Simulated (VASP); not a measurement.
# From one sheet to two: 1T-BiTeI monolayer, part 3 of 9

Aim: relax 1T-BiTeI monolayer, place its levels against the vacuum, then find how two sheets stack and bind.

VASP 6.6.1, plane waves and PAW; the level of theory is named at each step.

So far. Step 2 (Relaxing the monolayer): The run ended after 6 ionic steps, 0.016 eV below its first step, once forces and stress met EDIFFG = -0.015. Step 3 (A second relaxation): The start already met the threshold, so nothing moved.

### Step 4. Potential and states of the slab

Level of this step: r2SCAN with rVV10; plane waves and PAW (Bi, Te, I) (VASP).

A static run writes the electrostatic potential without exchange and correlation (LVHAR), which is flat in the vacuum and gives the level to count from. The dipole correction cancels the field that unlike faces would set up across the vacuum.

File INCAR:

```
SYSTEM = BiTeI
PREC = Normal
ENCUT = 350
EDIFF = 1E-06
NELM = 120
ISMEAR = 0
SIGMA = 0.03
LREAL = .FALSE.
ALGO = Normal
METAGGA = R2SCAN
LUSE_VDW = .TRUE.
IVDW_NL = 2
BPARAM = 11.95
CPARAM = 0.0093
LASPH = .TRUE.
NBANDS = 15
LORBIT = 11
LWAVE = .FALSE.
LCHARG = .TRUE.
IDIPOL = 3
LDIPOL = .TRUE.
DIPOL = 0.5 0.5 0.5
LVHAR = .TRUE.
LVACPOTAV = .TRUE.
NEDOS = 1500
LELF = .TRUE.
```

File POSCAR:

```
BiTeI
1.0
    4.3563749477      0.0000000000      0.0000000000
   -2.1781874739      3.7727313731      0.0000000000
    0.0000000000      0.0000000000     22.0000000000
Bi Te I
1 1 1
Direct
    0.0000000000      0.0000000000      0.4946205221
    0.3333333333      0.6666666667      0.4166561564
    0.6666666667      0.3333333333      0.5887233214
```

File KPOINTS:

```
Automatic mesh
0
Gamma
9 9 1
0 0 0
```

File KPOINTS_OPT:

```
Line mode
14
Line-mode
Reciprocal
  0.00000000   0.00000000   0.00000000 GAMMA
  0.50000000   0.00000000   0.00000000 M

  0.50000000   0.00000000   0.00000000 M
  0.33333333   0.33333333   0.00000000 K

  0.33333333   0.33333333   0.00000000 K
  0.00000000   0.00000000   0.00000000 GAMMA
```

The projector-augmented-wave data sets are Bi, Te and I (PBE family, release 64).

Started as:

```
$ mpirun -np 4 vasp_std
```

Log:

```text
[banner, memory and clock lines left out]
running    4 mpi-ranks, on    1 nodes
 distrk:  each k-point on    4 cores,    1 groups
 distr:  one band on    1 cores,    4 groups

 POSCAR found type information on POSCAR BiTeI
 POSCAR found :  3 types and       3 ions
 [... a notice as in an earlier step ...]

 [... a notice as in an earlier step ...]

 LDA part: xc-table for (None), standard interpolation
|                                                                             |
|           W    W    AA    RRRRR   N    N  II  N    N   GGGG   !!!           |
|           W    W   A  A   R    R  NN   N  II  NN   N  G    G  !!!           |
|           W    W  A    A  R    R  N N  N  II  N N  N  G       !!!           |
|           W WW W  AAAAAA  RRRRR   N  N N  II  N  N N  G  GGG   !            |
|           WW  WW  A    A  R   R   N   NN  II  N   NN  G    G                |
|           W    W  A    A  R    R  N    N  II  N    N   GGGG   !!!           |
|                                                                             |
|     The number of bands has been changed from the values supplied in        |
|     The orbitals not found in the WAVECAR file will be initialized with     |
|     random numbers, which is usually adequate. For correlated               |
|     calculations, however, you should redo the groundstate calculation.     |
|     I found NBANDS = 15. Now, NBANDS = 16.                                  |
|                                                                             |

 POSCAR, INCAR and KPOINTS ok, starting setup
 FFT: planning ... GRIDC
 FFT: planning ... GRID_SOFT
 FFT: planning ... GRID
 WAVECAR not read
 entering main loop
       N       E                     dE             d eps       ncg     rms          rms(c)
Total rVV10 correction in eV:      0.8537658    31.6713302
DAV:   1     0.176898977416E+01    0.17690E+01   -0.43372E+03   384   0.566E+02
DAV:   2    -0.993475536014E+02   -0.10112E+03   -0.96525E+02   584   0.114E+02
DAV:   3    -0.111194008300E+03   -0.11846E+02   -0.11772E+02   480   0.479E+01
DAV:   4    -0.111583233479E+03   -0.38923E+00   -0.38913E+00   592   0.103E+01
DAV:   5    -0.111588941757E+03   -0.57083E-02   -0.57082E-02   584   0.141E+00    0.511E+00
Total rVV10 correction in eV:      0.8594025    31.6720222
DAV:   6    -0.108739346378E+03    0.28496E+01   -0.77302E-01   552   0.533E+00    0.435E+00
Total rVV10 correction in eV:      0.8631396    31.6722456
DAV:   7    -0.108788766296E+03   -0.49420E-01   -0.27084E-01   528   0.281E+00    0.169E+00
Total rVV10 correction in eV:      0.8649706    31.6715541
DAV:   8    -0.108799623725E+03   -0.10857E-01   -0.58693E-02   464   0.150E+00    0.675E-01
Total rVV10 correction in eV:      0.8653051    31.6715635
Total rVV10 correction in eV:      0.8662383    31.6714530
DAV:  10    -0.108800289983E+03   -0.28154E-03   -0.12542E-03   472   0.227E-01    0.153E-01
Total rVV10 correction in eV:      0.8662662    31.6714005
DAV:  11    -0.108800335904E+03   -0.45922E-04   -0.26864E-04   464   0.823E-02    0.474E-02
Total rVV10 correction in eV:      0.8663628    31.6713744
DAV:  12    -0.108800391054E+03   -0.55149E-04   -0.32638E-05   504   0.366E-02    0.217E-02
Total rVV10 correction in eV:      0.8664813    31.6713424
DAV:  13    -0.108800467365E+03   -0.76311E-04   -0.14682E-05   496   0.251E-02    0.733E-03
Total rVV10 correction in eV:      0.8665267    31.6713276
DAV:  14    -0.108800522534E+03   -0.55169E-04   -0.36148E-06   488   0.121E-02    0.233E-03
Total rVV10 correction in eV:      0.8665411    31.6713237
DAV:  15    -0.108800547531E+03   -0.24997E-04   -0.55889E-07   424   0.595E-03    0.215E-03
Total rVV10 correction in eV:      0.8665510    31.6713214
DAV:  16    -0.108800595688E+03   -0.48157E-04   -0.11508E-06   448   0.738E-03    0.177E-03
Total rVV10 correction in eV:      0.8665421    31.6713212
DAV:  17    -0.108800642678E+03   -0.46990E-04   -0.15859E-06   488   0.765E-03    0.200E-03
Total rVV10 correction in eV:      0.8665345    31.6713219
DAV:  18    -0.108800648213E+03   -0.55358E-05   -0.19140E-07   432   0.350E-03    0.128E-03
Total rVV10 correction in eV:      0.8665280    31.6713255
DAV:  19    -0.108800649927E+03   -0.17132E-05   -0.98788E-08   392   0.282E-03    0.306E-04
Total rVV10 correction in eV:      0.8665232    31.6713262
DAV:  20    -0.108800650521E+03   -0.59492E-06   -0.85136E-08   400   0.259E-03
|                                                                             |
|           W    W    AA    RRRRR   N    N  II  N    N   GGGG   !!!           |
|           W    W   A  A   R    R  NN   N  II  NN   N  G    G  !!!           |
|           W    W  A    A  R    R  N N  N  II  N N  N  G       !!!           |
|           W WW W  AAAAAA  RRRRR   N  N N  II  N  N N  G  GGG   !            |
|           WW  WW  A    A  R   R   N   NN  II  N   NN  G    G                |
|           W    W  A    A  R    R  N    N  II  N    N   GGGG   !!!           |
|                                                                             |
|     Did not find any points to average over, which means that no vacuum     |
|     field-free region was found. Please increase the size of  your cell     |
|     in the dimension of the dipole correction to obtain accurate            |
|     workfunction values.                                                    |
|                                                                             |

Total rVV10 correction in eV:      0.8665176    31.6713271
Total rVV10 correction in eV:      0.8665189    31.6713271
   1 F= -.10880065E+03 E0= -.10880065E+03  d E =-.316095E-11
 Start KPOINTS_OPT (optional k-point list driver)
k-point batch [1-12\42]
       N       E                     dE             ncg
DAV:   1    -0.258988849548E+03   -0.19652E+04      384
DAV:   2    -0.150090566374E+04   -0.12419E+04      656
DAV:   3    -0.164313715044E+04   -0.14223E+03      448
DAV:   4    -0.164698885202E+04   -0.38517E+01      584
DAV:   5    -0.164704083147E+04   -0.51979E-01      536
DAV:   6    -0.164704164829E+04   -0.81682E-03      608
DAV:   7    -0.164704167104E+04   -0.22758E-04      592
DAV:   8    -0.164704167138E+04   -0.33441E-06      464
[...]
k-point batch [37-42\42]
       N       E                     dE             ncg
DAV:   1     0.166109434490E+04   -0.44000E+03      192
DAV:   2     0.107209037999E+04   -0.58900E+03      352
DAV:   3     0.100934195128E+04   -0.62748E+02      208
DAV:   4     0.100774758765E+04   -0.15944E+01      328
DAV:   5     0.100772521666E+04   -0.22371E-01      264
DAV:   6     0.100772488572E+04   -0.33095E-03      320
DAV:   7     0.100772487590E+04   -0.98183E-05      288
DAV:   8     0.100772487573E+04   -0.17075E-06      240
```

Elapsed: 39 s, on 4 MPI ranks of Intel Xeon 6975P-C (Granite Rapids), shared host; peak memory 0.84 GiB; 2.5 min of CPU time.

OUTCAR, selected parts (step 4):

```text
The static configuration has the point symmetry C_3v.

 Found     12 irreducible k-points:

   k-points           NKPTS =     12   k-points in BZ     NKDIM =     12   number of bands    NBANDS=     16

   NELECT =      18.0000    total number of electrons

 dipolmoment           0.000000      0.000000      0.032758 electrons x Angstroem

 E-fermi :  -2.8945

 k-point     1 :       0.0000    0.0000    0.0000
  band No.  band energies     occupation
    ...
      5      -4.1600      2.00000
      6      -4.1600      2.00000
      7      -3.4931      2.00000
      8      -3.4931      2.00000
      9      -3.4716      2.00000
     10      -1.1485      0.00000
     11      -0.5777      0.00000
     12      -0.5777      0.00000
     13       2.6184      0.00000
     14       3.0399      0.00000
    ...

 k-point     2 :       0.1111    0.0000    0.0000
  band No.  band energies     occupation
    ...
      5      -4.6117      2.00000
      6      -4.3825      2.00000
      7      -3.9968      2.00000
      8      -3.5061      2.00000
      9      -3.0652      2.00000
     10      -0.8535      0.00000
     11      -0.3803      0.00000
     12      -0.3504      0.00000
     13       2.7797      0.00000
     14       3.1338      0.00000
    ...

  Total        0.0197003      0.0197003     -0.0079176     -0.0000000      0.0000000     -0.0000000
  in kB        0.0872932      0.0872932     -0.0350831     -0.0000000      0.0000000     -0.0000000
  external PRESSURE =       0.0465011 kB  Pullay stress =       0.0000000 kB

 POSITION                                       TOTAL-FORCE (eV/Angst)
 -----------------------------------------------------------------------------------
      0.00000      0.00000     10.88165         0.000000      0.000000     -0.006992
     -0.00000      2.51515      9.16644        -0.000000     -0.000000      0.000838
      2.17819      1.25758     12.95191        -0.000000     -0.000000      0.006154
 -----------------------------------------------------------------------------------
    total drift:                                0.000007     -0.000002     -0.002231

  FREE ENERGIE OF THE ION-ELECTRON SYSTEM (eV)
  ---------------------------------------------------
  free  energy   TOTEN  =      -108.8006505215 eV

  energy  without entropy=     -108.8006505215  energy(sigma->0) =     -108.80065052

 vacuum level on the upper side and lower side of the slab         3.172         2.811

[... 8 parts as in an earlier step ...]

[... 5 further parts left out ...]
```

Numbers from this step:

* electronic cycles: 20
* Fermi energy: -2.894 eV
* least gap on mesh and path: 1.868 eV
* least direct gap on mesh and path: 2.210 eV
* dipole moment: 0, 0, 0.03276 e·Å
* vacuum levels: 3.172, 2.811 eV
* ionisation potentials of the upper and lower face: 6.189, 5.828 eV
* electron affinities of the upper and lower face: 4.321, 3.960 eV

The electronic bands at the labelled points (eV, zero at the valence-band top; v1 is the highest filled band, c1 the lowest empty one):

```
point     v4     v3     v2     v1    c1    c2    c3    c4
    Γ  -1.14  -0.48  -0.48  -0.45  1.87  2.44  2.44  5.64
    M  -2.40  -1.43  -0.86  -0.82  2.57  3.42  3.56  5.26
    K  -3.15  -1.33  -1.18  -0.57  3.12  3.63  3.96  7.24
    Γ  -1.14  -0.48  -0.48  -0.45  1.87  2.44  2.44  5.64
```

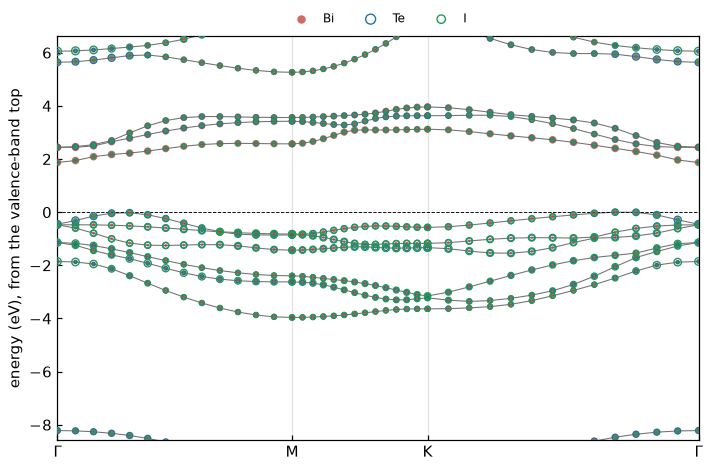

Electronic bands along the path; dots are coloured as in the legend, and their area grows with the weight.

Zero at the Fermi level. Table of planar average of the electrostatic potential by height:

| height (Å) | planar average of the electrostatic potential (eV) |
| --- | --- |
| 0 | 5.89 |
| 2 | 5.71 |
| 4 | 5.71 |
| 6 | 5.70 |
| 8 | 4.04 |
| 10 | -4.18 |
| 12 | 0.0963 |
| 14 | 3.98 |
| 16 | 6.06 |
| 18 | 6.07 |
| 20 | 6.07 |

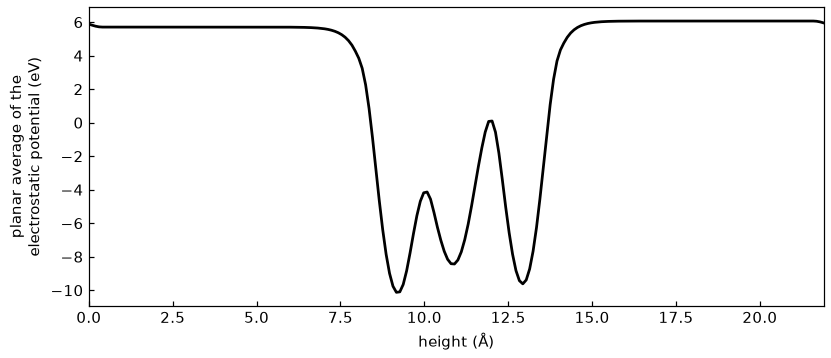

Planar average of the electrostatic potential, plotted against height.

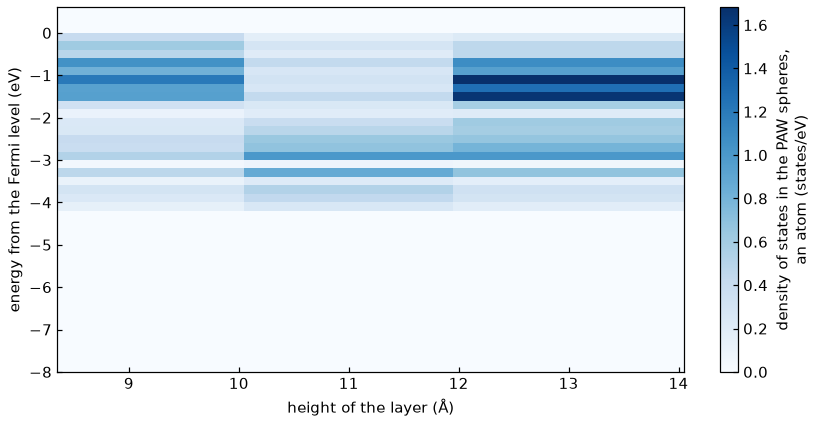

Density of states in the PAW spheres, an atom over height of the layer and energy from the Fermi level.

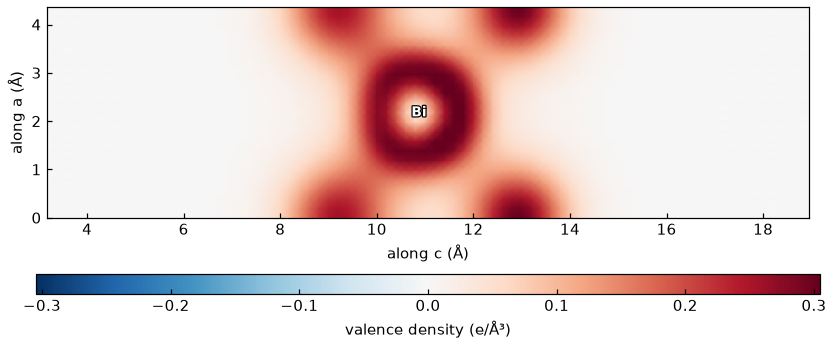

Valence density in the ca plane at fractional y = 0.000, with atoms of Bi within 0.2 Å of it. It is the smooth field of the valence electrons, not physical close to the nuclei. The map starts off the cell's origin, so that atoms lie inside it. The far vacuum is left out of the map.

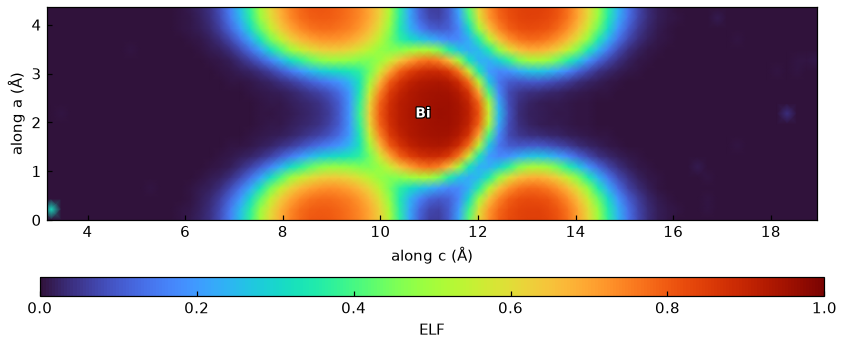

ELF in the ca plane at fractional y = 0.000, with atoms of Bi within 0.2 Å of it. It is the smooth field of the valence electrons, not physical close to the nuclei. The map starts off the cell's origin, so that atoms lie inside it. The far vacuum is left out of the map.

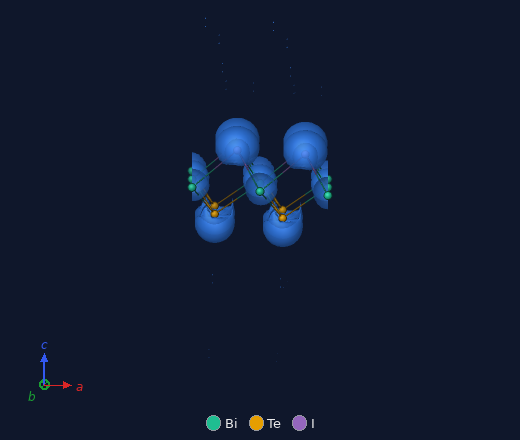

Surface of ELF = 0.85. 2×2×1 cells are drawn.

The map of layer states is cut here 0.5 eV above the Fermi level, so it leaves out the states above that.

The vacuum level lies 6.19 eV above the highest filled level at the upper face; the two faces differ by 0.36 eV, the step that the slab's dipole of 0.033 e·Å makes.

VASP counts the dipole in electrons times Å, so a positive number points the physical dipole along −c.

The program found no field-free point at its default tolerance, but its printed level agrees with the flat part of the planar average.

(Continued in part 4 of 9.)

[Lines on the potential files, build, host, timing and source positions are cut from VASP's logs without a mark.]

[Logs are printed without paths, hosts, clocks, repeated set-up lines and the standing remarks that a program may print on its own settings, such as how far it seeks lower states.]

[Hosts, paths, dates, database ids (printed as entryN), source tags and the programs' standing remarks are cut or masked in the printed files.]

[Runs that stopped without an error message from VASP are left out.]

[In band tables of VASP the shares of atoms and orbitals are scaled to a sum of 1 inside the atoms' spheres.]
